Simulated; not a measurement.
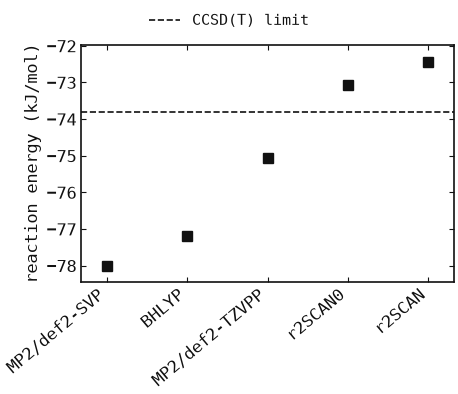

Electronic reaction energy of C₂H₇BrSi (CC[SiH2]Br) + SiNH₅ (N[SiH3]) → Si₂NH₆Br ([SiH3]N[SiH2]Br) + C₂H₆ (CC) (SMILES in brackets) at several levels (functionals in def2-TZVPP unless a basis is named), isolated molecules at PBE0-D4 triple-zeta geometries, minima by their frequencies, no zero-point or thermal terms. The line is frozen-core CCSD(T) at the basis limit (MP2 extrapolated from triple and quadruple zeta, plus CCSD(T) less MP2 in a smaller set). The distance of MP2/def2-SVP and MP2/def2-TZVPP to the limit includes basis error.

What do zero-point energy and temperature add?

Zero-point change 2.6 kJ/mol; at 298.15 K and 1 bar the CCSD(T) limit plus thermal terms gives an enthalpy of reaction of −71.7 and a free energy of −67.3 kJ/mol (harmonic PBE0-D4 modes, ideal gas).

What range do the values span, the line included?

From −78.0 kJ/mol (MP2/def2-SVP) to −72.4 kJ/mol (r2SCAN).

Note: no scalar relativity up to krypton; outer-core shells are correlated without core-valence functions, which makes the correlated values less sure; one conformer of each flexible molecule.
